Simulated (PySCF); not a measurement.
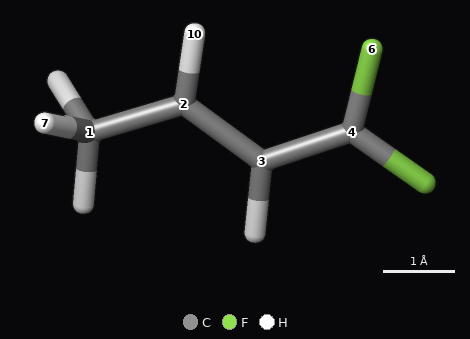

*The structure as given in the input (stick view, seen at a tilt; atoms are numbered from 1 in the order of the input).*

Bond lengths as drawn: C–C 1.37 to 1.43 Å, C–F 1.28 to 1.29 Å and C–H 1.08 to 1.10 Å.

# NMR shielding calculation of C$_{4}$H$_{5}$F$_{2}$ (charge +1)

The run: NMR shielding calculation of C$_{4}$H$_{5}$F$_{2}$, charge +1, SMILES C[CH+]C=C(F)F. Method and program: GIAO PW91/6-31G NMR shielding, non-relativistic, gas phase (PySCF 2.14.0).

The geometry comes from this level: GFN2-xTB. It belongs to a series of runs on one base structure; here: PW91/6-31G; conv 1e-11. Figures and captions count atoms from 1; the log counts them from 0 in places.

The input:
```
{"job": {"kind": "nmr", "xc": "PW91", "basis": "6-31G", "pop": true, "scf": {"conv": 1e-11}}, "charge": 1, "multiplicity": 1}
C     -1.665027     0.196022    -0.453431
C     -0.234945     0.280281    -0.404110
C      0.548119    -0.353406     0.550214
C      1.917549    -0.258143     0.556084
F      2.662322    -0.832555     1.426384
F      2.603202     0.409679    -0.305798
H     -2.095162     1.207981    -0.445384
H     -2.105845    -0.415279     0.329708
H     -1.981061    -0.156988    -1.445869
H      0.261495     0.878513    -1.164547
H      0.094779    -0.953434     1.330785
```

The first line tells a small driver script what to run in PySCF; the rest is the geometry in Å.

Launched with:
```bash
OMP_NUM_THREADS=1 python <driver script> task.json out
```

The program's output:
```
final grid: 94904 points
cycle   1  E = -354.4351400409  dE =  1.220e+00  |g| = 7.799e-01  |ddm| = 3.161e+00
cycle   2  E = -353.8579678825  dE =  5.772e-01  |g| = 1.713e+00  |ddm| = 2.252e+00
cycle   3  E = -354.5638542161  dE = -7.059e-01  |g| = 2.719e-01  |ddm| = 1.687e+00
cycle   4  E = -354.5790324376  dE = -1.518e-02  |g| = 1.448e-01  |ddm| = 4.829e-01
cycle   5  E = -354.5852861852  dE = -6.254e-03  |g| = 3.788e-02  |ddm| = 1.661e-01
cycle   6  E = -354.5856853066  dE = -3.991e-04  |g| = 1.069e-02  |ddm| = 4.579e-02
cycle   7  E = -354.5857063771  dE = -2.107e-05  |g| = 3.715e-03  |ddm| = 1.096e-02
cycle   8  E = -354.5857088714  dE = -2.494e-06  |g| = 1.302e-03  |ddm| = 3.791e-03
cycle   9  E = -354.5857092472  dE = -3.758e-07  |g| = 2.717e-04  |ddm| = 1.197e-03
cycle  10  E = -354.5857092645  dE = -1.734e-08  |g| = 9.393e-05  |ddm| = 3.357e-04
cycle  11  E = -354.5857092669  dE = -2.399e-09  |g| = 1.623e-05  |ddm| = 1.195e-04
cycle  12  E = -354.5857092670  dE = -8.754e-11  |g| = 8.620e-06  |ddm| = 4.031e-05
cycle  13  E = -354.5857092670  dE = -2.024e-11  |g| = 4.804e-07  |ddm| = 9.797e-06
cycle  14  E = -354.5857092670  dE =  1.251e-12  |g| = 2.520e-07  |ddm| = 1.084e-06
converged SCF energy = -354.5857092670

GIAO shielding tensors (ppm)
atom      isotropic    diamagn.    paramagn.     s11        s22        s33       span
  0 C      156.956     250.215     -93.259    122.411    170.718    177.738     55.327
  1 C      -14.849     255.364    -270.213   -145.879    -77.266    178.598    324.477
  2 C       86.909     258.045    -171.136     17.643     86.123    156.960    139.317
  3 C       20.694     252.039    -231.344    -34.842     32.196     64.729     99.570
  4 F      116.590     467.449    -350.859    -32.823    110.822    271.770    304.593
  5 F      122.991     474.555    -351.564    -67.140    140.402    295.711    362.851
  6 H       28.587      26.750       1.836     25.652     26.373     33.734      8.083
  7 H       29.026      28.935       0.091     25.341     28.863     32.873      7.531
  8 H       28.583      26.757       1.826     25.643     26.375     33.731      8.088
  9 H       22.366      30.187      -7.820     16.694     22.946     27.459     10.764
 10 H       25.526      29.389      -3.863     23.366     24.742     28.471      5.104
```

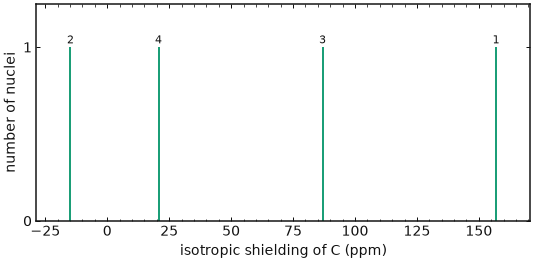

*Isotropic shieldings of the carbon nuclei in this fixed geometry, labelled by atom number; shielding grows to the right, so chemical shift grows to the left.*

The least shielded is C2 (−14.8 ppm), the most shielded C1 (157.0 ppm).

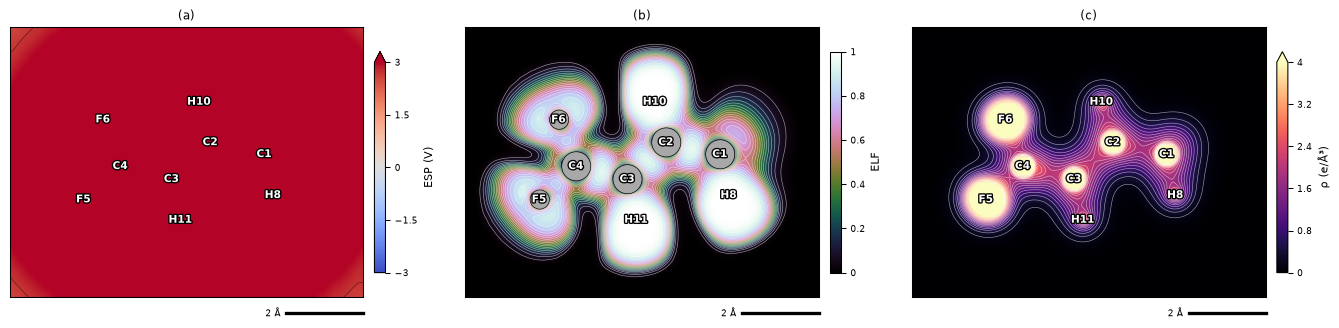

*(a) molecular electrostatic potential; (b) ELF; (c) total electron density on the plane of atoms C2, C1 and H8. Grey discs, where drawn, cover atomic cores.*

C–C (1.37 Å): ρ is about 2.1 e/Å³ halfway; the ELF peaks at about 0.95 between the atoms (a covalent bond). The potential has no marked negative region in this plane.

Summary:

```tsv
quantity	value
outcome	converged
total energy	−354.585709 hartree
HOMO	−13.55 eV
LUMO	−10.01 eV
isotropic shielding, C	−14.8 to 157.0 ppm
isotropic shielding, F	116.6 to 123.0 ppm
isotropic shielding, H	22.4 to 29.0 ppm
hardware	1 CPU thread, shared host
wall time	7.6 s
peak memory	0.36 GiB
```

Remarks:

Settings chosen away from the usual ones: PW91/6-31G; conv 1e-11.

Hardware used: one thread of Intel Xeon 6975P-C. The machine was shared with other jobs.
